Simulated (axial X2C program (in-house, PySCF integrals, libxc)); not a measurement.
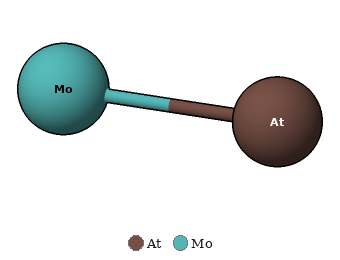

Fig. 1: The molecule at the reference distance of 3.014 Å.

## Relativistic diatomic calculation for AtMo⁻

System: AtMo⁻, single determinant with Ω = 3. The distance is the PBE0 minimum at charge −1.
Method: expectation values, HF and Kohn-Sham, two-component X2C with atomic mean-field Coulomb and Gaunt terms, At dyall-acv3z, Mo dyall-acv3z (cores contracted) (axial X2C program (in-house, PySCF integrals, libxc)).

## Input
```
{"zs": [85, 42], "q": -1, "bas": ["dyall-acv3z", "dyall-acv3z"], "r0": 2.85, "levels": ["PBE0", "HF", "BHandHLYP", "B3LYP", "r2SCAN"], "nst": 2}
```

The line is the task of a batch: nuclear charges, charge, bases, the levels to run, a first guess of the distance and further settings. This report covers the levels named above. The log is that of the reference distance, started from orbitals converged before.

Hardware: 1 thread of Arm Neoverse V2, 24 GiB of memory available, shared host.

Launched within a batch (the task file carries these settings):
```bash
python <driver script> task.json out
```

## Output
```
two-component X2C + atomic mean field  PBE0
basis functions 327  fitting functions 1639  grid points 5804
iter        total energy     max residual
   1     -26931.329291297     2.66e-05
   2     -26931.329291297     3.33e-06
converged
one-electron -38065.35140515  Coulomb 11077.94534924  exact exchange -134.40071271  xc functional -411.44895340  nuclear repulsion 626.79583377  atomic mean-field constant -24.86940305
```

## Expectation values by level of theory

```tsv
quantity	PBE0	HF	BHandHLYP	B3LYP	r2SCAN
effective field for an electron dipole moment (GV/cm)	14.7	2.52	16.2	16.8	20.6
field gradient at the first nucleus (a.u.)	3.57	2.40	3.27	3.55	3.06
field gradient at the second nucleus (a.u.)	−1.30	−1.71	−1.36	−1.21	−1.31
A∥/gI, first nucleus (MHz)	102	19.3	105	119	126
A∥/gI, second nucleus (MHz)	401	132	353	434	458
```

Each column comes from one determinant with 2 or more unpaired spinors, which can mix states, in a basis with contracted cores. The levels disagree widely: the effective field runs from 2.52 to 20.6 GV/cm, A∥/gI at the first nucleus runs from 19.3 to 126 MHz and A∥/gI at the second nucleus runs from 132 to 458 MHz. They may not all have settled in the same state, and these values aren't reliable properties of the molecule.

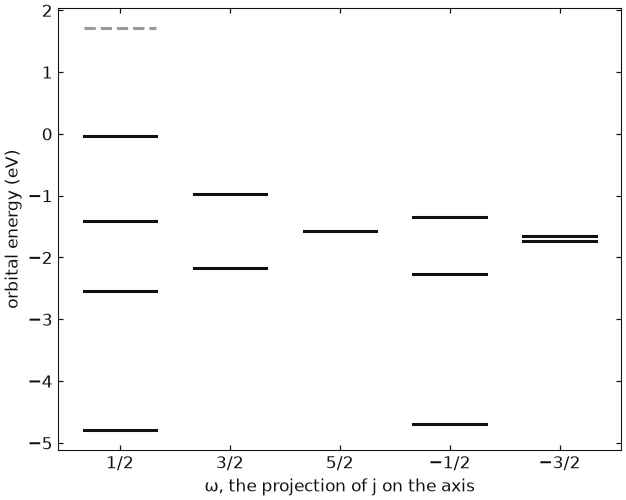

Fig. 2: Orbital energies (PBE0) near the frontier at 3.01 Å, filled (solid) and empty (dashed). The highest filled spinor (1/2; 33 % Mo s, 28 % Mo p) lies at −0.04 eV, the lowest empty one (1/2; 90 % Mo p, 8 % Mo s) at 1.71 eV.

## Results in brief

| quantity | value |
| --- | --- |
| outcome | converged; the levels of theory disagree widely |
| wall time | 18 s |
| peak memory | 0.98 GiB |
